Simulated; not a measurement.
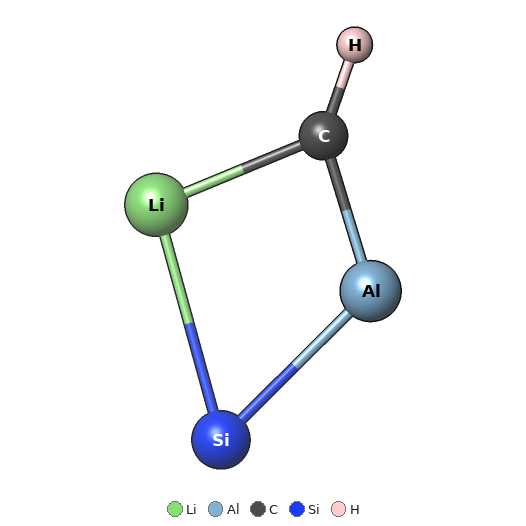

All atoms lie in one plane, which faces the viewer. State: neutral, doublet. The geometry was computed by an optimisation with PBE0-D4/def2-TZVP. No frequency run is at hand to confirm it as a minimum.

Question: Which symmetry elements does this geometry have?

Answer: It has 1 mirror plane, so the point group is Cs. The group has 2 operations. The geometry is achiral, and symmetry allows a dipole moment.

Timing: the PBE0-D4/def2-TZVP run behind this (5 atoms in its input) took 93 s of wall time on 2 threads of Arm Neoverse V1. The host was shared, and the program was a development build.
